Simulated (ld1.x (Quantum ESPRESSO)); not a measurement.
# Hf, RRKJ: a sweep of the radius of the d waves

One potential is built and tested. Then the radius of the d waves is changed, to learn what it costs or gains.

The numbers are computed with ld1.x (Quantum ESPRESSO) 7.5 (LDA (PZ), fully relativistic, spin-unpolarised reference atom).

## Step 1: The design

The settings as typed:

```
element                 : hafnium (Hf, Z = 72)
type                    : norm-conserving RRKJ (Kleinman–Bylander form)
frozen core             : [Kr] 4d10 4f14 5s2
valence charge          : 10
reference configuration : 5p6 5d2 6s2 6p0
partial waves           : 5p (bound): rc 1.75 bohr; 5d (bound): rc 1.75 bohr; 6s (bound): rc 2.50 bohr
local potential         : the s channel
core correction         : a·sin(br)/r model core inside 0.95 bohr
```

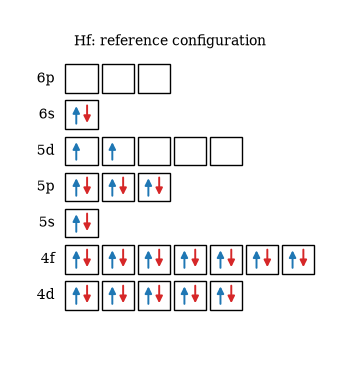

The outer shells as boxes. The arrows follow Hund's rule for the drawing; the calculation itself is spin-unpolarised.

The nodes and maxima of the atom's own shells, from an earlier all-electron run, set the scale for the radii.

All-electron outer shells of the reference configuration (LDA (PZ), scalar-relativistic, ld1.x):

```tsv
shell	level (eV)	outermost node (bohr)	outermost maximum (bohr)
5s	-67.17	0.55	1.01
5p	-35.71	0.60	1.16
4f	-17.03	–	0.45
6s	-5.27	1.37	2.89
5d	-2.87	0.67	1.71
6p	-1.47	1.66	4.05
```

## Step 2: Generation of the first potential

The input, Hf.in:

```
 &input
   title='Hf', zed=72., rel=2, dft='PZ', iswitch=3,
   config='[Xe] 4f14 5d2 6s2 6p0', rel_dist='average',
   nld=5, rlderiv=2.70, eminld=-5.0, emaxld=5.0, deld=0.02
 /
 &inputp
   pseudotype=2, tm=.false., lloc=0,
   nlcc=.true., rcore=0.95,
   file_pseudopw='Hf.UPF', file_wfcaegen='ae.wfc', file_wfcncgen='nc.wfc', file_beta='beta', file_chi='chi'
 /
3
5P  2  1   6.00   0.00  1.75  1.75  0.0
5D  3  2   2.00   0.00  1.75  1.75  0.0
6S  1  0   2.00   0.00  2.50  2.50  0.0
 &test
   configts(1)='5p6 5d2 6s2 6p0'
 /
```

Run with:

```bash
ld1.x < Hf.in > Hf.out
```

Output in Hf.out (without the banner and most projector matrices):

```text
     Program LD1 v.7.5
     --------------------------- All-electron run ----------------------------

     Hf
     dirac relativistic calculation

     atomic number is 72.00
     dft =PZ   lsd =0 sic =0 latt =0  beta=0.20 tr2=1.0E-14
     Exchange-correlation= PZ
                           (   1   1   0   0   0   0   0)
     mesh =1271 r(mesh) =  99.31870 a.u. xmin = -7.00 dx = 0.01250
     1 Ry =  13.60569312 eV, c = 137.03599908

     n l j   nl                  e(Ry)          e(Ha)          e(eV)
     Spin orbit split results
     1 0 0.5 1S 1( 2.00)     -4788.0821     -2394.0411    -65145.1761
     2 0 0.5 2S 1( 2.00)      -818.4142      -409.2071    -11135.0918
     2 1 0.5 2P 1( 2.00)      -781.8666      -390.9333    -10637.8364
     2 1 1.5 2P 1( 4.00)      -694.3571      -347.1785     -9447.2094
     3 0 0.5 3S 1( 2.00)      -186.4271       -93.2135     -2536.4695
     3 1 0.5 3P 1( 2.00)      -170.1973       -85.0986     -2315.6517
     3 1 1.5 3P 1( 4.00)      -151.4492       -75.7246     -2060.5709
     4 0 0.5 4S 1( 2.00)       -37.5076       -18.7538      -510.3171
     4 1 0.5 4P 1( 2.00)       -30.8615       -15.4308      -419.8922
     4 1 1.5 4P 1( 4.00)       -26.5542       -13.2771      -361.2887
     3 2 1.5 3D 1( 4.00)      -123.8959       -61.9479     -1685.6890
     3 2 2.5 3D 1( 6.00)      -119.8036       -59.9018     -1630.0115
     5 0 0.5 5S 1( 2.00)        -4.9255        -2.4627       -67.0144
     5 1 0.5 5P 1( 2.00)        -3.0384        -1.5192       -41.3391
     5 1 1.5 5P 1( 4.00)        -2.4619        -1.2309       -33.4957
     4 2 1.5 4D 1( 4.00)       -15.6144        -7.8072      -212.4451
     4 2 2.5 4D 1( 6.00)       -14.8256        -7.4128      -201.7131
     4 3 2.5 4F 1( 6.00)        -1.3196        -0.6598       -17.9542
     4 3 3.5 4F 1( 8.00)        -1.1912        -0.5956       -16.2066
     5 2 1.5 5D 1( 0.80)        -0.2319        -0.1160        -3.1553
     5 2 2.5 5D 1( 1.20)        -0.1985        -0.0992        -2.7002
     6 0 0.5 6S 1( 2.00)        -0.3873        -0.1936        -5.2694
     6 1 0.5 6P 1( 0.00)        -0.1302        -0.0651        -1.7709
     6 1 1.5 6P 1( 0.00)        -0.1001        -0.0500        -1.3614
     Averaged results
     1 0     1S 1( 2.00)     -4788.0821     -2394.0411    -65145.1761
     2 0     2S 1( 2.00)      -818.4142      -409.2071    -11135.0918
     2 1     2P 1( 6.00)      -723.5269      -361.7635     -9844.0851
     3 0     3S 1( 2.00)      -186.4271       -93.2135     -2536.4695
     3 1     3P 1( 6.00)      -157.6985       -78.8493     -2145.5978
     4 0     4S 1( 2.00)       -37.5076       -18.7538      -510.3171
     4 1     4P 1( 6.00)       -27.9900       -13.9950      -380.8232
     3 2     3D 1(10.00)      -121.4405       -60.7203     -1652.2825
     5 0     5S 1( 2.00)        -4.9255        -2.4627       -67.0144
     5 1     5P 1( 6.00)        -2.6540        -1.3270       -36.1101
     4 2     4D 1(10.00)       -15.1412        -7.5706      -206.0059
     4 3     4F 1(14.00)        -1.2462        -0.6231       -16.9555
     5 2     5D 1( 2.00)        -0.2118        -0.1059        -2.8823
     6 0     6S 1( 2.00)        -0.3873        -0.1936        -5.2694
     6 1     6P 1( 0.00)        -0.1101        -0.0550        -1.4979

     final scf error:  6.6E-15 reached in  30 iterations

     Etot =  -30177.287522 Ry,  -15088.643761 Ha, -410582.913304 eV

     Ekin =   33754.914757 Ry,   16877.457379 Ha,  459259.011580 eV
     Encl =  -75178.733346 Ry,  -37589.366673 Ha,-1022858.775285 eV
     Eh   =   11847.670821 Ry,    5923.835410 Ha,  161195.773409 eV
     Exc  =    -601.139753 Ry,    -300.569877 Ha,   -8178.923008 eV

     normalization and overlap integrals

     s(1S/1S) =  1.000000  <r> =   0.0190  <r2> =    0.0005  r(max) =   0.0120
     s(2S/2S) =  1.000000  <r> =   0.0798  <r2> =    0.0076  r(max) =   0.0679
     s(2P/2P) =  1.000000  <r> =   0.0661  <r2> =    0.0054  r(max) =   0.0516
     s(2P/2P) =  1.000000  <r> =   0.0739  <r2> =    0.0066  r(max) =   0.0577
     s(3S/3S) =  1.000000  <r> =   0.2084  <r2> =    0.0498  r(max) =   0.1917
     s(3P/3P) =  1.000000  <r> =   0.1982  <r2> =    0.0458  r(max) =   0.1801
     s(3P/3P) =  1.000000  <r> =   0.2126  <r2> =    0.0524  r(max) =   0.1941
     s(4S/4S) =  1.000000  <r> =   0.4684  <r2> =    0.2480  r(max) =   0.4375
     s(4P/4P) =  1.000000  <r> =   0.4747  <r2> =    0.2569  r(max) =   0.4375
     s(4P/4P) =  1.000000  <r> =   0.5079  <r2> =    0.2937  r(max) =   0.4657
     s(3D/3D) =  1.000000  <r> =   0.1864  <r2> =    0.0408  r(max) =   0.1531
     s(3D/3D) =  1.000000  <r> =   0.1908  <r2> =    0.0427  r(max) =   0.1570
     s(5S/5S) =  1.000000  <r> =   1.1354  <r2> =    1.4519  r(max) =   1.0109
     s(5P/5P) =  1.000000  <r> =   1.2664  <r2> =    1.8245  r(max) =   1.1033
     s(5P/5P) =  1.000000  <r> =   1.3785  <r2> =    2.1654  r(max) =   1.1893
     s(4D/4D) =  1.000000  <r> =   0.5287  <r2> =    0.3247  r(max) =   0.4657
     s(4D/4D) =  1.000000  <r> =   0.5403  <r2> =    0.3390  r(max) =   0.4775
     s(4F/4F) =  1.000000  <r> =   0.6707  <r2> =    0.5828  r(max) =   0.4486
     s(4F/4F) =  1.000000  <r> =   0.6836  <r2> =    0.6081  r(max) =   0.4542
     s(5D/5D) =  1.000000  <r> =   2.4188  <r2> =    7.3021  r(max) =   1.6667
     s(5D/5D) =  1.000000  <r> =   2.5483  <r2> =    8.1472  r(max) =   1.7304
     s(6S/6S) =  1.000000  <r> =   3.4255  <r2> =   13.3904  r(max) =   2.8888
     s(6P/6P) =  1.000000  <r> =   4.6915  <r2> =   25.5813  r(max) =   3.8032
     s(6P/6P) =  1.000000  <r> =   5.1694  <r2> =   31.0836  r(max) =   4.1509

     ------------------------ End of All-electron run ------------------------

     --------------------- Generating NC pseudopotential ---------------------

      Generating local pot.: lloc=0, matching radius rcloc =   2.5000

      Computing core charge for nlcc:

       r > 0.96 : true rho core
       r < 0.96 : rho core = a sin(br)/r    a=  24.88  b=   2.67

      Integrated core pseudo-charge :  13.65

     Fully relativistic calculation: |psi|^2

     Wfc 5P LC norm =  0.99970079 SC norm =  0.00029914 missing  0.00000007

     Wfc 5P LC norm =  0.99974572 SC norm =  0.00025390 missing  0.00000039

     Wfc 5D LC norm =  0.99991169 SC norm =  0.00008824 missing  0.00000008

     Wfc 5D LC norm =  0.99991993 SC norm =  0.00007487 missing  0.00000520

      Wfc   5P  rcut= 1.730  Estimated cut-off energy=       60.77 Ry
      This function has    0 nodes for 0 < r <    1.730

      Wfc   5P  rcut= 1.730  Estimated cut-off energy=       60.27 Ry
      This function has    0 nodes for 0 < r <    1.730

      Wfc   5D  rcut= 1.730  Estimated cut-off energy=       76.79 Ry
      This function has    0 nodes for 0 < r <    1.730

      Wfc   5D  rcut= 1.730  Estimated cut-off energy=       76.66 Ry
      This function has    0 nodes for 0 < r <    1.730

     ------------------- End of pseudopotential generation -------------------

     [... the all-electron block is printed once more ...]


     Computing logarithmic derivative in   2.69690
     Computing logarithmic derivative in   2.69690
     Computing the partial wave expansion
       no projector for channel:   0
     R is outside the sphere for l=    1 j= 0.50
     R is outside the sphere for l=    1 j= 1.50
     R is outside the sphere for l=    2 j= 1.50
     R is outside the sphere for l=    2 j= 2.50

     ---------------------- Testing the pseudopotential ----------------------

     Hf
     dirac relativistic calculation

     atomic number is 72.00   valence charge is 10.00
     dft =PZ   lsd =0 sic =0 latt =0  beta=0.20 tr2=1.0E-14
     mesh =1271 r(mesh) =  99.31870 xmin = -7.00 dx = 0.01250

     n l  j  nl             e AE (Ry)       e PS (Ry)    De AE-PS (Ry)
     2 1 0.5 5P   1( 2.00)       -3.03837       -3.03837       -0.00000
     2 1 1.5 5P   1( 4.00)       -2.46189       -2.46189       -0.00000
     3 2 1.5 5D   1( 0.80)       -0.23191       -0.23191       -0.00000
     3 2 2.5 5D   1( 1.20)       -0.19846       -0.19847        0.00000
     1 0 0.5 6S   1( 2.00)       -0.38729       -0.38729        0.00000
     3 1 0.5 6P   1( 0.00)       -0.13016       -0.09282       -0.03734  !
     3 1 1.5 6P   1( 0.00)       -0.10006       -0.07815       -0.02191  !

     eps = 7.2E-15  iter = 10

     Etot =  -30177.287522 Ry,  -15088.643761 Ha, -410582.913304 eV
     Etotps =   -89.517745 Ry,     -44.758873 Ha,   -1217.950974 eV

     Ekin =      24.046897 Ry,      12.023448 Ha,     327.174696 eV
     Encl =     -79.095149 Ry,     -39.547575 Ha,   -1076.144326 eV
     Ehrt =      47.888467 Ry,      23.944234 Ha,     651.555791 eV
     Ecxc =     -38.353098 Ry,     -19.176549 Ha,    -521.820479 eV
     (Ecc =     -25.870566 Ry,     -12.935283 Ha,    -351.986988 eV)
     Epseu=     -44.004863 Ry,     -22.002431 Ha,    -598.716656 eV

     ---------------------- End of pseudopotential test ----------------------
```

Wall time 2.7 s (1 thread, shared host). (Generation and the later configuration tests together.)

[end of part 1 of 3]
